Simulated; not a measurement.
# Sc on Re(0001): change of the work function

How does one ordered layer of Sc (hcp site) change the work function of Re(0001), and what dipole does each adsorbate carry?

Main program and level: unnamed code; plane-wave DFT, r2SCAN, built-in PAW.

### Step 1. Set-up

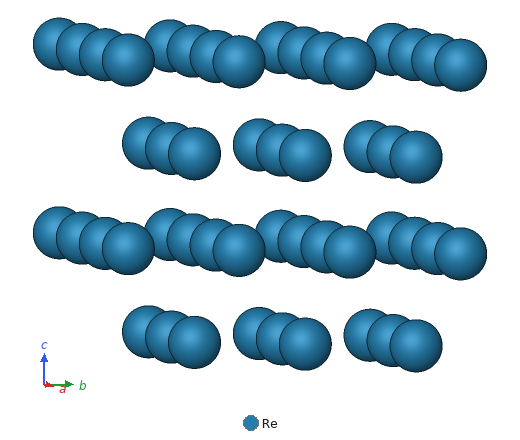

The cell as given, from the side, with the c axis up (rhenium blue). 3×3×1 cells are drawn. Some periodic images of atoms are drawn too.

The cell holds 4 atoms: 4 Re. Cell: a = 2.760 Å, b = 2.760 Å, c = 24.686 Å, α = 90.0°, β = 90.0°, γ = 60.0°. Vacuum lies along c.

### Step 2. The clean slab

The bare slab comes first, as the zero from which every change is counted. The two lowest layers are held at bulk places and the upper ones relax. The dipole correction removes the false field that a one-sided slab makes across the periodic vacuum, so each face gets a flat vacuum level of its own.

input.yaml

```yaml
crystal:
  lattice:
    - [2.76, 0.0, 0.0]
    - [1.38, 2.3902301144, 0.0]
    - [0.0, 0.0, 24.6861]
  atoms:
    - { symbol: Re, position: [0.6666666667, 0.6666666667, 0.3645776368] }
    - { symbol: Re, position: [0.0, 0.0, 0.4548592123] }
    - { symbol: Re, position: [0.6666666667, 0.6666666667, 0.5451407877] }
    - { symbol: Re, position: [0.0, 0.0, 0.6354223632] }
kpoints:
  mp_grid: { grid: [12, 12, 1] }
hamiltonian:
  xc: r2scan
scf:
  occupations: { method: fermi_dirac, width: 0.1 }
  convergence: { dr2_threshold: 1.0e-08 }
efield:
  axis: 3
  dipole_correction: true
  ramp_position: 0.97
  ramp_width: 0.06
relax:
  f_tol: 0.02
  max_steps: 60
  constraints: [{ sites: [0, 1] }]
output:
  write_potential: true
  write_density: true
  volumetric_format: npy
```

On the command line:

```
$ dft run input.yaml --threads 4 --pin off --max-ram 12288MiB --backend cpu --events-out ev --progress --plain --runs-dir out
```

Numbers of over 12 decimals in the logs are rounded to 6 here.

The program printed:

```text
Engine: dft, aarch64-unknown-linux-gnu
Pseudopotentials: kind: paw
Pseudopotential: Re, paw, valence charge 15, recommended cutoff 500 eV (meta_gga), Re.paw
Functional definition: r2SCAN
  parameter k0 = 0.174
  parameter k1 = 0.065
  parameter a1 = 4.9479
  exchange = r2scan_x(k0 = k0, k1 = k1, a1 = a1)
  correlation = r2scan_c
Crystal: 4 atoms, lattice volume = 162.855 Å³
Basis set: ecut = 500 eV, 3979 PW (Γ), exchange–correlation on 96×96×768 points (64 copies of the dense FFT grid, shifted against one another)
Bands: 36, of which v1, the nominal top of the filled ones, is band 30 counted from 1 (29 counted from 0)
Symmetry: 6 space group operations
k-points: 19 of 144 (time reversal used)
Non-local potential: Re, projectors of the file, l = 0: 3, l = 1: 2, l = 2: 2, l = 3: 1
PAW form: soft (Blöchl's): semilocal exchange-correlation on the pseudo side does not see the compensation charge
PAW frozen core: Re, regenerated for the run's functional (the file was generated under x = pbe(κ = 0.804, μ = 0.219515), c = pbe(β = 0.066725))
PAW one-centre angular grid: Re, 590 points (default); XC on 160 Gauss nodes
Initial density: superposition of atomic densities (neutral atoms: chi_scale 0, normalization atom), corrected by the library's trained network
Initial wavefunctions: pseudopotential atomic-orbital guess
Functional: x = r2scan, c = r2scan; τ floored in thin density (d = 2e-4 eV/Å³)
SCF iter   1: F=—  HF=-43520.773459 eV  |F-HF|=—  |Δ(HF+E_count)|=         —  Δρ=7.85e-3  dr2=5.24e-1  dr2_τ=2.99e-1  ethr=1.77e-3  p=0.000 e·Å  D=5.11e-14 V/Å  ΔV_dip=-0.00 eV  dr2_dipole=9.44e-8  V_vac-E_F(+/−)=5.34/5.34 eV  ⟨swp⟩=8.1  Hψ=3377  notcnv=0
efield: sawtooth ramp at fractional position 0.9700 (set: `efield.ramp_position`, or a place that a band, a saddle search or an elastic batch's reference lends), width 0.0600; the density the first Hamiltonian is built on has a dipole p = 0.000 e·Å; the dipole correction subtracts the counter field D = 5.11e-14 V/Å, which shifts the + side's vacuum level by -0.00 eV against the − side's; the planar-averaged density in the ramp window peaks in size at 8.6e-6 e/Å³
preconditioner: auto → LDOS  [metal: Δε(μ)=0.046 eV  Ē_g=5.184 eV  σ=0.100 eV  W_gap=0.11  n_scr=18 (ndim 8)  ℏωp=15.4 eV  f_vac=0.568  D(μ)=3.08/eV (n_scr^D=14)  β→1.0]
SCF iter   2: F=—  HF=-43520.822023 eV  |F-HF|=—  |Δ(HF+E_count)|=   4.86e-2  Δρ=3.12e-3  dr2=6.36e-2  dr2_τ=7.77e-3  ethr=8.73e-4  p=0.000 e·Å  D=1.11e-6 V/Å  ΔV_dip=-0.00 eV  dr2_dipole=4.07e-8  V_vac-E_F(+/−)=5.07/5.07 eV  ⟨swp⟩=2.2  Hψ=1147  notcnv=0
SCF iter   3: F=—  HF=-43520.821066 eV  |F-HF|=—  |Δ(HF+E_count)|=   9.57e-4  Δρ=1.21e-3  dr2=8.06e-3  dr2_τ=4.04e-4  ethr=1.06e-4  p=-0.000 e·Å  D=-5.23e-6 V/Å  ΔV_dip=0.00 eV  dr2_dipole=1.97e-9  V_vac-E_F(+/−)=5.17/5.17 eV  ⟨swp⟩=2.4  Hψ=1170  notcnv=0
SCF iter   4: F=—  HF=-43520.819757 eV  |F-HF|=—  |Δ(HF+E_count)|=   1.31e-3  Δρ=3.92e-4  dr2=3.64e-4  dr2_τ=4.08e-5  ethr=1.34e-5  p=-0.000 e·Å  D=-3.00e-6 V/Å  ΔV_dip=0.00 eV  dr2_dipole=1.47e-10  V_vac-E_F(+/−)=5.15/5.15 eV  ⟨swp⟩=2.4  Hψ=1077  notcnv=0
SCF iter   5: F=—  HF=-43520.819962 eV  |F-HF|=—  |Δ(HF+E_count)|=   2.05e-4  Δρ=1.09e-4  dr2=7.23e-5  dr2_τ=4.34e-6  ethr=6.07e-7  p=-0.000 e·Å  D=-6.82e-7 V/Å  ΔV_dip=0.00 eV  dr2_dipole=5.10e-11  V_vac-E_F(+/−)=5.15/5.15 eV  ⟨swp⟩=2.8  Hψ=1329  notcnv=0
SCF iter   6: F=—  HF=-43520.819954 eV  |F-HF|=—  |Δ(HF+E_count)|=   7.78e-6  Δρ=3.36e-5  dr2=3.59e-6  dr2_τ=1.85e-7  ethr=1.20e-7  p=-0.000 e·Å  D=-1.23e-7 V/Å  ΔV_dip=0.00 eV  dr2_dipole=9.39e-13  V_vac-E_F(+/−)=5.15/5.15 eV  ⟨swp⟩=2.3  Hψ=994  notcnv=0
SCF iter   7: F=—  HF=-43520.820226 eV  |F-HF|=—  |Δ(HF+E_count)|=   2.71e-4  Δρ=1.02e-5  dr2=4.05e-7  dr2_τ=2.36e-8  ethr=5.99e-9  p=-0.000 e·Å  D=-5.51e-8 V/Å  ΔV_dip=0.00 eV  dr2_dipole=6.22e-12  V_vac-E_F(+/−)=5.15/5.15 eV  ⟨swp⟩=3.0  Hψ=1185  notcnv=0
SCF iter   8: F=—  HF=-43520.820226 eV  |F-HF|=—  |Δ(HF+E_count)|=   1.13e-7  Δρ=2.45e-6  dr2=1.40e-8  dr2_τ=4.54e-9  ethr=6.75e-10  p=0.000 e·Å  D=1.52e-8 V/Å  ΔV_dip=-0.00 eV  dr2_dipole=6.31e-14  V_vac-E_F(+/−)=5.15/5.15 eV  ⟨swp⟩=2.7  Hψ=1240  notcnv=0
SCF iter   9: F=-43520.820226 eV  HF=-43520.820226 eV  |F-HF|=7.20e-10  |Δ(HF+E_count)|=   4.01e-9  Δρ=6.06e-7  dr2=7.53e-10  dr2_τ=1.57e-10  ethr=1.67e-11  p=0.000 e·Å  D=4.25e-10 V/Å  ΔV_dip=-0.00 eV  dr2_dipole=6.60e-15  V_vac-E_F(+/−)=5.15/5.15 eV  ⟨swp⟩=11.2  Hψ=5261  notcnv=0
SCF 1 converged in 9 iterations: F = -43520.820226 eV  dr2 = 7.53e-10
  greatest PAW one-centre occupation: 1.000 electrons in one spin orbital (limit 2), on the Re atom at site 1 (counted from 0), in its partial waves of l = 0
relax step   1: F+E_penalty+E_count = -43520.82022598 eV  Δ(F+E_penalty+E_count) = +0.000e0 eV  max|allowed force component| = 1.617e0 eV/Å  Δτ_max = 0.0000 Å  (9 SCF iters, accepted)
Initial density: handed on by an earlier stage of this run
Initial wavefunctions: those handed on with the density
iter 1 solved again at ethr=2.44e-3 eV; its pass at ethr=3.10e-3 eV (dr2=1.47e0 eV) is discarded
SCF iter   1: F=—  HF=-43519.777124 eV  |F-HF|=—  |Δ(HF+E_count)|=         —  Δρ=1.60e-2  dr2=1.51e0  dr2_τ=8.60e0  ethr=2.44e-3  p=0.000 e·Å  D=5.86e-8 V/Å  ΔV_dip=-0.00 eV  dr2_dipole=2.50e-7  V_vac-E_F(+/−)=5.21/5.21 eV  ⟨swp⟩=1.2  Hψ=3204  notcnv=0
efield: sawtooth ramp at fractional position 0.9700 (set: `efield.ramp_position`, or a place that a band, a saddle search or an elastic batch's reference lends), width 0.0600; the density the first Hamiltonian is built on has a dipole p = 0.000 e·Å; the dipole correction subtracts the counter field D = 5.86e-8 V/Å, which shifts the + side's vacuum level by -0.00 eV against the − side's; the planar-averaged density in the ramp window peaks in size at 1.5e-7 e/Å³
preconditioner: auto → LDOS  [metal: Δε(μ)=0.055 eV  Ē_g=5.443 eV  σ=0.100 eV  W_gap=0.14  n_scr=18 (ndim 8)  ℏωp=15.4 eV  f_vac=0.578  D(μ)=2.62/eV (n_scr^D=12)  β→1.0]
SCF iter   2: F=—  HF=-43520.991200 eV  |F-HF|=—  |Δ(HF+E_count)|=    1.21e0  Δρ=1.50e-2  dr2=1.62e0  dr2_τ=7.97e-2  ethr=2.44e-3  p=0.027 e·Å  D=3.04e-2 V/Å  ΔV_dip=-0.75 eV  dr2_dipole=2.46e-2  V_vac-E_F(+/−)=4.46/5.21 eV  ⟨swp⟩=3.1  Hψ=1580  notcnv=0  defer=1
SCF iter   3: F=—  HF=-43520.711338 eV  |F-HF|=—  |Δ(HF+E_count)|=   2.80e-1  Δρ=4.08e-3  dr2=1.45e-1  dr2_τ=2.40e-3  ethr=2.44e-3  p=0.017 e·Å  D=1.90e-2 V/Å  ΔV_dip=-0.47 eV  dr2_dipole=5.42e-2  V_vac-E_F(+/−)=4.79/5.26 eV  ⟨swp⟩=2.1  Hψ=1214  notcnv=0
[...]
efield: sawtooth ramp at fractional position 0.9700 (set: `efield.ramp_position`, or a place that a band, a saddle search or an elastic batch's reference lends), width 0.0600; the density the first Hamiltonian is built on has a dipole p = 0.009 e·Å; the dipole correction subtracts the counter field D = 1.03e-2 V/Å, which shifts the + side's vacuum level by -0.26 eV against the − side's; the planar-averaged density in the ramp window peaks in size at 1.6e-7 e/Å³
preconditioner: auto → LDOS  [metal: Δε(μ)=0.097 eV  Ē_g=5.254 eV  σ=0.100 eV  W_gap=0.24  n_scr=18 (ndim 8)  ℏωp=15.4 eV  f_vac=0.573  D(μ)=2.87/eV (n_scr^D=14)  β→1.0]
SCF iter   2: F=—  HF=-43520.935095 eV  |F-HF|=—  |Δ(HF+E_count)|=   4.84e-2  Δρ=1.65e-3  dr2=1.90e-2  dr2_τ=7.64e-4  ethr=5.43e-5  p=0.006 e·Å  D=6.13e-3 V/Å  ΔV_dip=-0.15 eV  dr2_dipole=3.65e-4  V_vac-E_F(+/−)=5.05/5.20 eV  ⟨swp⟩=3.4  Hψ=1525  notcnv=0
SCF iter   3: F=—  HF=-43520.932031 eV  |F-HF|=—  |Δ(HF+E_count)|=   3.06e-3  Δρ=4.27e-4  dr2=5.57e-4  dr2_τ=7.18e-5  ethr=3.16e-5  p=0.007 e·Å  D=7.81e-3 V/Å  ΔV_dip=-0.19 eV  dr2_dipole=9.36e-7  V_vac-E_F(+/−)=5.01/5.20 eV  ⟨swp⟩=2.0  Hψ=954  notcnv=0
SCF iter   4: F=—  HF=-43520.932149 eV  |F-HF|=—  |Δ(HF+E_count)|=   1.18e-4  Δρ=1.56e-4  dr2=6.03e-5  dr2_τ=3.84e-6  ethr=9.28e-7  p=0.007 e·Å  D=8.17e-3 V/Å  ΔV_dip=-0.20 eV  dr2_dipole=1.40e-6  V_vac-E_F(+/−)=5.00/5.20 eV  ⟨swp⟩=2.5  Hψ=1245  notcnv=0
SCF iter   5: F=—  HF=-43520.932165 eV  |F-HF|=—  |Δ(HF+E_count)|=   1.56e-5  Δρ=5.58e-5  dr2=1.93e-5  dr2_τ=1.40e-6  ethr=1.00e-7  p=0.007 e·Å  D=8.18e-3 V/Å  ΔV_dip=-0.20 eV  dr2_dipole=2.55e-6  V_vac-E_F(+/−)=4.99/5.20 eV  ⟨swp⟩=2.6  Hψ=1292  notcnv=0
SCF iter   6: F=—  HF=-43520.932161 eV  |F-HF|=—  |Δ(HF+E_count)|=   4.17e-6  Δρ=1.77e-5  dr2=6.80e-7  dr2_τ=9.16e-8  ethr=3.21e-8  p=0.007 e·Å  D=8.23e-3 V/Å  ΔV_dip=-0.20 eV  dr2_dipole=6.15e-8  V_vac-E_F(+/−)=4.99/5.20 eV  ⟨swp⟩=2.5  Hψ=1129  notcnv=0
SCF iter   7: F=—  HF=-43520.932424 eV  |F-HF|=—  |Δ(HF+E_count)|=   2.63e-4  Δρ=5.33e-6  dr2=7.37e-8  dr2_τ=7.82e-9  ethr=1.13e-9  p=0.007 e·Å  D=8.23e-3 V/Å  ΔV_dip=-0.20 eV  dr2_dipole=1.20e-8  V_vac-E_F(+/−)=4.99/5.20 eV  ⟨swp⟩=2.7  Hψ=1258  notcnv=0
SCF iter   8: F=-43520.932424 eV  HF=-43520.932424 eV  |F-HF|=2.13e-9  |Δ(HF+E_count)|=   4.00e-8  Δρ=1.58e-6  dr2=8.27e-9  dr2_τ=7.88e-10  ethr=1.67e-11  p=0.007 e·Å  D=8.24e-3 V/Å  ΔV_dip=-0.20 eV  dr2_dipole=3.73e-11  V_vac-E_F(+/−)=4.99/5.20 eV  ⟨swp⟩=11.9  Hψ=5527  notcnv=0
SCF 4 converged in 8 iterations: F = -43520.932424 eV  dr2 = 8.27e-9
relax step   4: F+E_penalty+E_count = -43520.93242387 eV  Δ(F+E_penalty+E_count) = -7.494e-3 eV  max|allowed force component| = 3.762e-3 eV/Å  Δτ_max = 0.0282 Å  (8 SCF iters, accepted)
NSCF: frozen V_eff on 19 k-points
the band table was solved once a step of the walk had ended and its energy, with any forces and stress, was formed, with the checks that follow a solve (3275 applications of the Hamiltonian). They found nothing against the state; the energy, forces and stress were not computed again (output.eigenvalues in the input reference)
iter 1 solved again at ethr=1.31e-11 eV; its pass at ethr=3.10e-3 eV (dr2=7.85e-9 eV) is discarded
SCF iter   1: F=—  HF=-43520.932424 eV  |F-HF|=—  |Δ(HF+E_count)|=         —  Δρ=1.58e-6  dr2=8.30e-9  dr2_τ=7.88e-10  ethr=1.31e-11  p=0.007 e·Å  D=8.24e-3 V/Å  ΔV_dip=-0.20 eV  dr2_dipole=3.74e-11  V_vac-E_F(+/−)=4.99/5.20 eV  ⟨swp⟩=1.0  Hψ=2487  notcnv=0
efield: sawtooth ramp at fractional position 0.9700 (kept from the solve that this one continues, or follows in the run), width 0.0600; the density the first Hamiltonian is built on has a dipole p = 0.007 e·Å; the dipole correction subtracts the counter field D = 8.24e-3 V/Å, which shifts the + side's vacuum level by -0.20 eV against the − side's; the planar-averaged density in the ramp window peaks in size at 1.8e-7 e/Å³
preconditioner: auto → LDOS  [metal: Δε(μ)=0.102 eV  Ē_g=5.262 eV  σ=0.100 eV  W_gap=0.25  n_scr=18 (ndim 8)  ℏωp=15.4 eV  f_vac=0.573  D(μ)=2.82/eV (n_scr^D=12)  β→1.0]
SCF iter   2: F=-43520.932424 eV  HF=-43520.932424 eV  |F-HF|=2.05e-9  |Δ(HF+E_count)|=   3.06e-9  Δρ=7.44e-7  dr2=3.28e-9  dr2_τ=1.98e-10  ethr=1.31e-11  p=0.007 e·Å  D=8.24e-3 V/Å  ΔV_dip=-0.20 eV  dr2_dipole=8.26e-11  V_vac-E_F(+/−)=4.99/5.20 eV  ⟨swp⟩=11.0  Hψ=5010  notcnv=0
SCF 5 converged in 2 iterations: F = -43520.932424 eV  dr2 = 3.28e-9
NSCF: frozen V_eff on 19 k-points
the band table was solved once a step of the walk had ended and its energy, with any forces and stress, was formed, with the checks that follow a solve (3200 applications of the Hamiltonian). They found nothing against the state; the energy, forces and stress were not computed again (output.eigenvalues in the input reference)
WARN: The output density's exchange-correlation potential varies sharply where the density is thin. Do not read a vacuum level from v_tot or v_xc, or from such a field of the output density. On a cell that repeats whose density bears no net charge and no dipole along the vacuum's axis use v_es (v_loc + v_h of the components); under efield.dipole_correction with no amplitude use v_es + v_field, which holds any externa [...]
SCF converged after 2 iterations
Free energy (F): -43520.932424 eV
Harris-Foulkes:  -43520.932424 eV  (|F-HF|=2.05e-9)
Internal energy: -43520.833250 eV  (E = F + TS)
E sigma→0 (E₀):  -43520.882837 eV
Entropy (-TS):   -0.099174 eV (-24.793 meV/atom)
Fermi energy:    5.405227 eV
Dipole field:    D = 0.008253 V/Å  (p = 0.007427 e·Å, saw-weighted, corrected)
Work function:   Φ+ = 4.9937 eV   Φ− = 5.1974 eV
Levels:          The Fermi level and band energies are counted from a zero that moves with the ramp; work functions are not
--- Per-component energies (eV) ---
  E_band       = -1442.169408
  E_kinetic    = 2158.533624
  E_local      = -88317.412550  (includes V_loc(G=0)·N_el)
  E_nonlocal   = 200.969648
  E_hartree    = 43184.636281
  E_xc         = -1542.824784
  E_vxc        = -1356.163622  (∫ρ·V_xc dr)
  E_paw        = -34757.264866  (= ΣΔE_a)
  E_vpaw       = -568.369561  (= ΣTr[D̂ρ^β])
  E_aug_tail   = -0.000137  (compensation charges beyond the density's cutoff)
  E_vtau       = 70.990566  (kinetic-family band-sum trace: ∫τ·v_τ [+ j·A + Jᵃ·Aᵃ] dr)
  E_efield     = 0.000031  (sawtooth field / dipole correction)
  E_vefield    = -0.000353  (∫n·V_field dr)
  E_ewald      = 35554.412986
  E_core_change = -1.883482  (= ΣΔE_core)
  E_smearing   = -0.099174  (= −TS)
  E_closure    = -0.000000  (closes the sum)
  Σ components = -43520.932424   (vs F -43520.932424, Δ=0.00e0)
--- Forces (eV/Å), atoms counted from 1 ---
  atom   1  Re    -0.00000000     0.00000000     1.53404795
  atom   2  Re     0.00000000    -0.00000000    -1.52955976
  atom   3  Re    -0.00000000     0.00000000    -0.00383152
  atom   4  Re     0.00000000    -0.00000000    -0.00065843
  max |Σ_I F_I| component: 1.75e-6 eV/Å
--- Band table (eV; the first three rows and the last of 19) ---
  k-point 0: bands = [... 26 lower, 3.9842, 4.2663, 4.2663, 4.4977, 4.4977, 5.1241, 6.0965, 6.3686, ... 2 higher]
  k-point 1: bands = [... 26 lower, 4.0619, 4.2544, 4.2908, 4.4851, 4.7187, 5.1082, 5.4638, 6.2436, ... 2 higher]
  k-point 2: bands = [... 26 lower, 4.2360, 4.4478, 4.6008, 4.7091, 5.0353, 5.1383, 5.3444, 6.2138, ... 2 higher]
  k-point 18: bands = [... 26 lower, 3.8245, 3.8279, 3.8338, 5.3031, 6.3477, 7.7803, 8.0765, 8.1674, ... 2 higher]
--- Relaxed structure (4 steps of the walk, 3 accepted, 0 SCFs on fresh bases) ---
  F+E_penalty+E_count = -43520.93242387 eV   max|allowed force component| = 3.762e-3 eV/Å
  atoms:
    - { symbol: Re, position: [0.666667, 0.666667, 0.3645776368] }
    - { symbol: Re, position: [0.0, 0.0, 0.4548592123] }
    - { symbol: Re, position: [0.666667, 0.666667, 0.548026] }
    - { symbol: Re, position: [5.254951830221053e-19, -1.0509903660442096e-18, 0.632673] }
```

It took 28 s on 4 threads of Arm Neoverse V2, shared host; peak memory 0.9 GiB; 1.8 min of CPU time.

Step by step:

```
step  energy less that of the first step (eV)  largest force component (eV/Å)
   1                                   0.0000                          1.6165
   2                                   0.1154                          3.0599
   3                                  -0.1047                          0.4781
   4                                  -0.1122                          0.0038
```

Relaxation step 2 was tried and not accepted.

The run keeps the 6 symmetry operations that it works with, so distortions that break them were not tested.

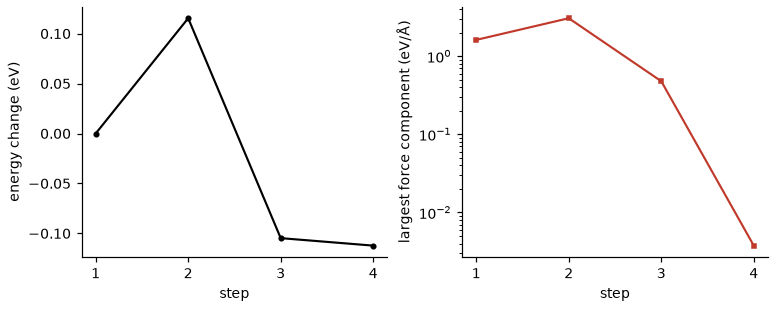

Energy and largest force along the relaxation.

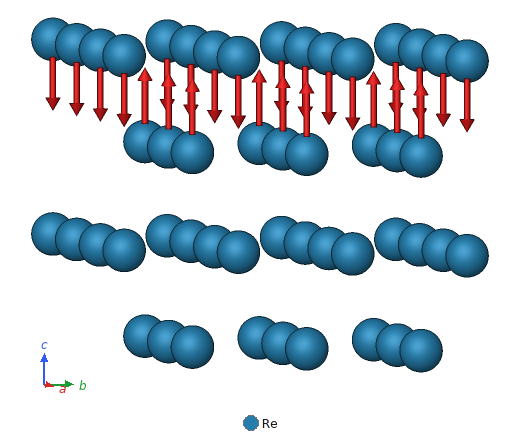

Displacements in the relaxation, exaggerated; the longest in the cell stands for 0.07 Å. 3×3×1 cells are drawn. Some periodic images of atoms are drawn too.

The atoms that moved most (Å):

```
atom     dx     dy      dz  length
 Re3  0.000  0.000   0.071   0.071
 Re4  0.000  0.000  -0.068   0.068
```

This step gave:

- energy at zero smearing: -43520.8828 eV
- work function, upper face: 4.994 eV
- work function, lower face: 5.197 eV
- dipole along the normal: 0.007427 e·Å
- step between the vacuum levels: -0.2037 eV

Running mean over 2.2287 Å of the planar mean; the ramp of the sawtooth is left out. Table of electron's electrostatic potential energy less the Fermi level by z:

```
z (Å)  electron's electrostatic potential energy less the Fermi level (eV)
    4                                                                 5.20
    6                                                                 5.08
    8                                                                -5.96
   10                                                                -13.1
   12                                                                -12.6
   14                                                                -14.1
   16                                                                -11.8
   18                                                                 4.45
   20                                                                 4.99
```

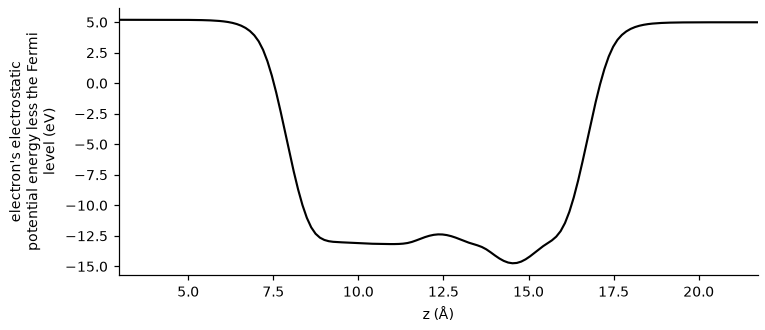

Electron's electrostatic potential energy less the Fermi level against z.

The relaxation took 4 steps and lowered the energy by 0.11 eV; the largest force on the free atoms ends at 0.0038 eV/Å.

The work function of the upper face is 4.99 eV.

(Continued in part 2 of 4.)

[Logs are printed without paths, hosts, clocks, repeated set-up lines and the standing remarks that a program may print on its own settings, such as how far it seeks lower states.]

[Hosts, paths, dates, database ids (printed as entryN), source tags and the programs' standing remarks are cut or masked in the printed files.]

[Maps of the electrostatic potential energy from the program leave out the sawtooth potential of an applied field or a dipole correction, so their vacuum need not be flat; planar profiles and work functions include it.]
